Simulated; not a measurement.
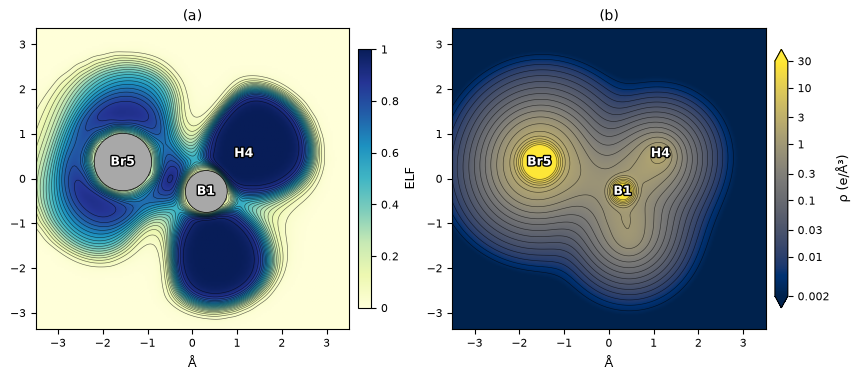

BBrH₂···HF. (a) ELF; (b) electron density on the plane of atoms H4, B1 and Br5. Grey discs cover the atomic cores in the ELF map.

These are results of RKS B3LYP/def2-SVP, not measurements.

```xyz
6

B     0.0201   -0.4226   -0.1664
F     0.0050    0.1454    1.7379
H     1.0654    0.0735   -0.4708
H    -1.0524    0.0127   -0.4693
Br    0.0761   -2.3593    0.2153
H     0.0305   -0.7329    2.0756
```

> What does the map show?

Atoms in the plane: B, H and Br. B–Br (1.97 Å): ρ at the midpoint is about 0.99 e/Å³, with its minimum of 0.79 e/Å³ about 0.6 Å from B; the ELF peaks at about 0.90 between the atoms; a shared but strongly polarised pair. B–H (1.20 Å): the density is about 1.3 e/Å³ at the midpoint; the ELF climbs to about 1 towards the hydrogen, as it does in any bond to H; an ordinary covalent bond to hydrogen. The ELF also peaks beside Br5, away from the bonds: lone-pair regions.

Run time: the B3LYP/def2-SVP relaxation behind this (6 atoms in its input) took 9.8 s of wall time on 2 threads of Arm Neoverse V2, with a peak memory of 0.14 GiB. The host was shared, so the time is rough. The program was a development build.
